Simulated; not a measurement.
A series of calculations on TaNH₃BrF₄

### Relaxation

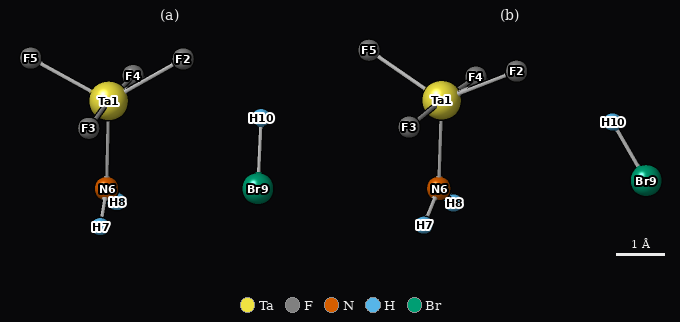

The structure of TaNH₃BrF₄ before (left) and after (right) a relaxation, at one scale.

A ball-and-stick model, seen from a free direction.

The run was meant to prepare an end point of a later path (reaction) calculation, from a guessed geometry; whether the relaxed structure still is that end point isn't judged here.

Level of theory: RHF/def2-SVP. Settings: no spin polarisation; force threshold 0.03 eV/Å; at most 50 steps.

Summarise the run.

Answer. Br9 moves most after the best rigid fit: 1.02 Å. Largest moves by element: Br 1.02 Å, F 0.42 Å, H 0.35 Å, N 0.16 Å, Ta 0.15 Å. Among the contacts that change: Br9–H10 1.487 → 1.410 Å, Ta1–F2 1.908 → 1.880 Å, Ta1–F5 1.862 → 1.867 Å. Bond angles that change, for instance: F2–Ta1–N6 124.4° → 118.2°, F2–Ta1–F5 121.5° → 124.7°, F5–Ta1–N6 114.1° → 117.0°. Over 14 accepted moves (16 points after the start) the energy falls by 18.6 kJ/mol. Largest force component: 1.5 eV/Å at the start, 0.03 eV/Å at the end. The line search rejected the trial steps at points 5, 8 of the run, counted from 0. The forces were under the threshold at step 9 (counted from 0), but the run went on from there. The run took 25 s on 4 threads of Intel(R) Xeon(R) 6975P-C (Granite Rapids) (shared host), peak memory 0.5 GiB.

Limits of the set-up: Hartree-Fock leaves out electron correlation.

### Relaxation

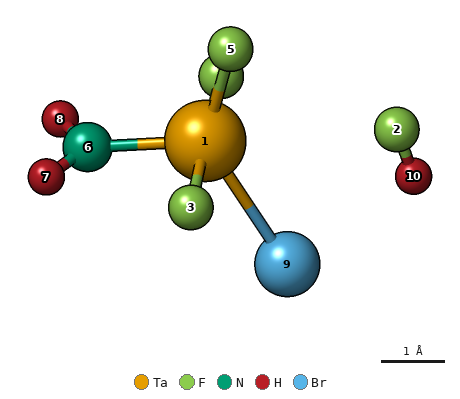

TaNH₃BrF₄, before the relaxation. A ball-and-stick model, seen at a tilt.

The run was meant to prepare an end point of a later path (reaction) calculation, from a guessed geometry; whether the relaxed structure still is that end point isn't judged here.

Theory: RHF/def2-SVP.

Input
```yaml
crystal:
  periodic: [false, false, false]
  atoms:
    - { symbol: Ta, position_ang: [-0.111001, -0.745027, 0.172253] }
    - { symbol: F, position_ang: [2.640324, 0.715022, 0.361383] }
    - { symbol: F, position_ang: [-0.44881, -0.381155, 1.983587] }
    - { symbol: F, position_ang: [0.259885, -1.131387, -1.627463] }
    - { symbol: F, position_ang: [-0.279086, 1.062184, -0.235444] }
    - { symbol: "N", position_ang: [-1.798076, -1.653926, 0.025763] }
    - { symbol: H, position_ang: [-2.45653, -1.732954, 0.781924] }
    - { symbol: H, position_ang: [-2.131501, -2.073984, -0.82456] }
    - { symbol: Br, position_ang: [1.809369, -2.372415, 0.903277] }
    - { symbol: H, position_ang: [3.156026, 0.010542, 0.626779] }
basis:
  gaussian: { orbitals: def2-SVP }
hamiltonian:
  xc: hf
relax:
  f_tol: 0.03
  max_steps: 50
```

Launched with:
```bash
dft run input.yaml --threads 4 --pin off --max-ram 5120MiB --backend cpu --events-out ev --progress --plain --runs-dir out
```

**What does the optimiser find from here?**

Over 8 accepted moves (10 points after the start) the energy falls by 5.02 kcal/mol. The largest force component goes from 0.89 to 0.019 eV/Å. The line search rejected the trial steps at points 5, 8 of the run, counted from 0. F2 moves most after the best rigid fit: 0.55 Å. Largest moves by element: F 0.55 Å, H 0.31 Å, Br 0.16 Å, Ta 0.14 Å, N 0.14 Å. Among the contacts that change: Ta1–F2 3.120 → 2.429 Å, Ta1–H10 3.384 → 2.930 Å, Ta1–Br9 2.621 → 2.578 Å, Ta1–F5 1.860 → 1.874 Å. New bonds form, among them: Ta1–F2 (3.12 → 2.43 Å). Among the angles between lasting bonds that change: F5–Ta1–Br9 136.9° → 149.0°, N6–Ta1–Br9 111.8° → 105.0°, F5–Ta1–N6 111.3° → 106.0°. Cost: 17 s on 4 threads of Intel(R) Xeon(R) 6975P-C (Granite Rapids), with other jobs on the host, peak memory 0.49 GiB.

The structure at the end:

```xyz
10

Ta    0.0209   -0.6878    0.1789
F     2.1447    0.4801    0.3429
F    -0.2380   -0.2672    1.9946
F     0.4614   -1.0352   -1.6174
F    -0.3255    1.0986   -0.2686
N    -1.6648   -1.6044    0.0458
H    -2.3164   -1.7013    0.8061
H    -2.0017   -2.0395   -0.7965
Br    1.7106   -2.5015    0.8886
H     2.8493   -0.0448    0.5931
```

After the run, drawn alike:

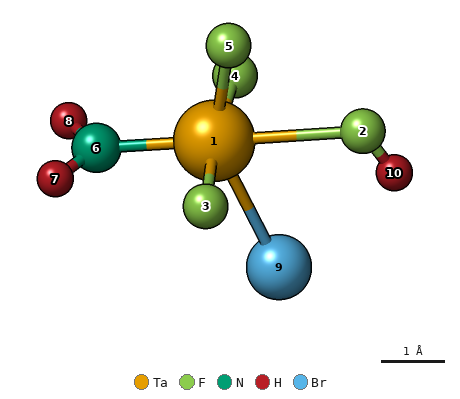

Limits of the set-up: the start holds two separate molecules, 2.8 Å apart at their closest, whose relative position is a soft coordinate and is computed without a dispersion correction; Hartree-Fock leaves out electron correlation.

### Path

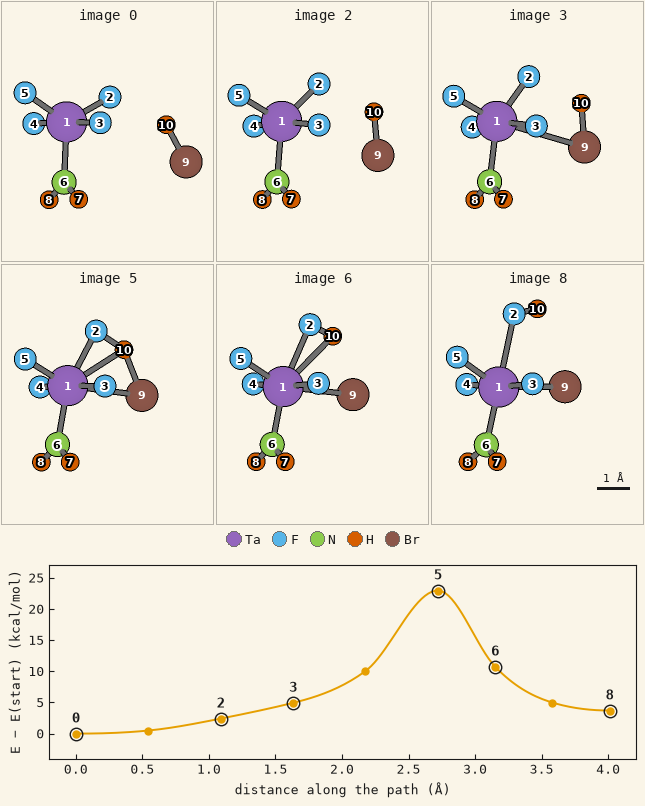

A nudged-elastic-band calculation for TaNH$_{3}$BrF$_{4}$, made up at the start of TaNH₂F₄ and HBr. Images are numbered from 0 (start) to 8 (end). Style: ball-and-stick. Shown at a tilt.

Method: RHF/def2-SVP. Set-up: 7 movable images; climbing image; force threshold 0.05 eV/Å; iteration limit 60; starting path through a guess of the saddle point.

**What happens along the path, and what is the barrier?**

The highest point, image 5, lies 23.0 kcal/mol above the start and 19.3 kcal/mol above the end; the end is at +3.7 kcal/mol relative to the start. Breaking: Br9–H10 (1.41 → 1.62 at the top → 2.72 Å). Forming: F2–H10 (2.34 → 1.23 at the top → 0.91 Å), Ta1–Br9 (4.78 → 2.89 at the top → 2.58 Å). The band is converged.

Limits of the set-up: the start holds two separate molecules, 2.3 Å apart at their closest, whose relative position is a soft coordinate and is computed without a dispersion correction; Hartree-Fock leaves out electron correlation.

Cost: 3.1 min on 4 threads of Intel(R) Xeon(R) 6975P-C (Granite Rapids), with other jobs on the host, peak memory 0.51 GiB.
